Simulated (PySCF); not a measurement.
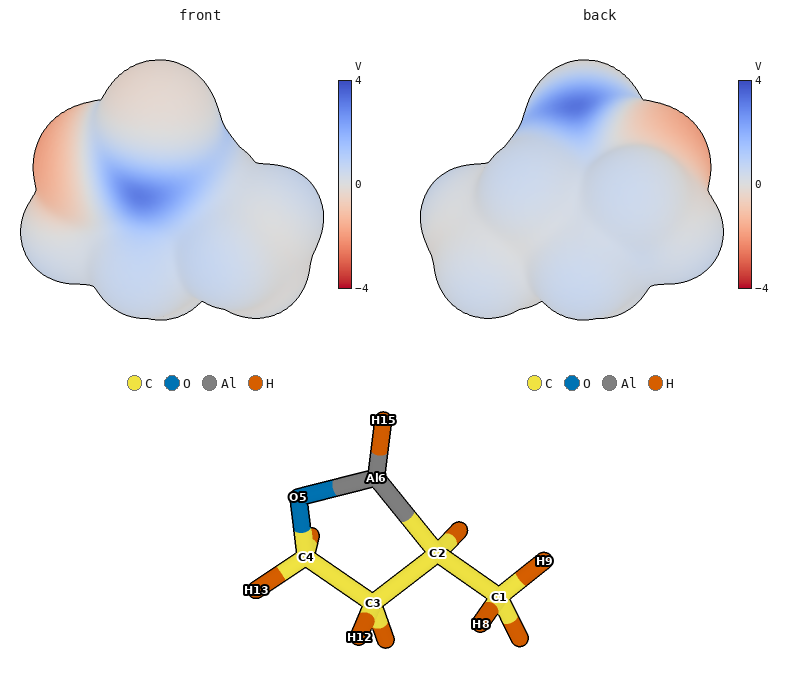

Figure 1: C4H9AlO (SMILES C[C@H]1CC[O][AlH]1). The molecular electrostatic potential painted on the density surface at 0.002 e/bohr³, seen from the front and from behind; the colour scale runs from red (negative) to blue (positive). The bare structure is drawn below in the same view.

Geometry: GFN2-xTB.

All numbers below come from PySCF 2.14.0, PBE0/pcSseg-1, SCF density, gas phase, non-relativistic.

```yaml
atoms:
  - { symbol: C, position_ang: [-2.0123, 0.0183, -0.1857] }
  - { symbol: C, position_ang: [-0.5974, -0.2965, 0.3059] }
  - { symbol: C, position_ang: [0.4339, -0.2252, -0.8467] }
  - { symbol: C, position_ang: [1.8692, -0.2332, -0.2817] }
  - { symbol: O, position_ang: [1.9598, 0.5760, 0.8779] }
  - { symbol: Al, position_ang: [0.4637, 0.8664, 1.5869] }
  - { symbol: H, position_ang: [-2.3231, -0.6976, -0.9489] }
  - { symbol: H, position_ang: [-2.0613, 1.0166, -0.6172] }
  - { symbol: H, position_ang: [-2.7237, -0.0292, 0.6360] }
  - { symbol: H, position_ang: [-0.6016, -1.3387, 0.6699] }
  - { symbol: H, position_ang: [0.3214, -1.0440, -1.5620] }
  - { symbol: H, position_ang: [0.2911, 0.7173, -1.3834] }
  - { symbol: H, position_ang: [2.5748, 0.1476, -1.0282] }
  - { symbol: H, position_ang: [2.1627, -1.2542, -0.0176] }
  - { symbol: H, position_ang: [0.2382, 1.7844, 2.7728] }
```

> Describe the electrostatic potential map.

The most negative region (about −1.8 V) lies over O5, the most positive (about +2.9 V) over Al6. O5 is a likely acceptor of a hydrogen bond.

Time and hardware: the PBE0/pcSseg-1 NMR shielding run behind this (15 atoms in its input) took 42 s of wall time on one thread of Intel Xeon at 2.7 GHz, with a peak memory of 0.71 GiB. The host was shared with other jobs, which can slow a run.
